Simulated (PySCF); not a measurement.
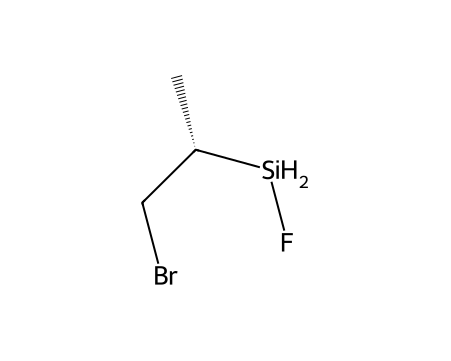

The computed structure is the end point of a GFN2-xTB optimisation. No frequency run is at hand to confirm it as a minimum. Level of theory: CAM-B3LYP/def2-SVPD, gas phase (PySCF 2.14.0). Excitations: vertical, linear response.

Predict the main results.

The species is C3H8BrFSi (`C[C@@H](CBr)[SiH2]F`).
- dipole moment: 1.78 D
- HOMO energy (Kohn–Sham orbital): −9.51 eV
- LUMO energy (Kohn–Sham orbital): 0.49 eV
- HOMO–LUMO gap: 9.99 eV
- mean static polarisability: 81.6 bohr³
- lowest vertical singlet excitation: 6.15 eV
- its oscillator strength: 0.001
- brightest of the 8 lowest singlets: 7.59 eV
- its oscillator strength: 0.08

The geometry is semi-empirical. Around Br, Si such bond lengths and angles can be off by a tenth of an ångström or more and by several degrees, and values that hang on the shape move with them.

The TDDFT CAM-B3LYP/def2-SVPD run behind this (14 atoms in its input) took 91 s of wall time on one thread of Arm Neoverse N1, with a peak memory of 0.96 GiB. The host was shared with other jobs.
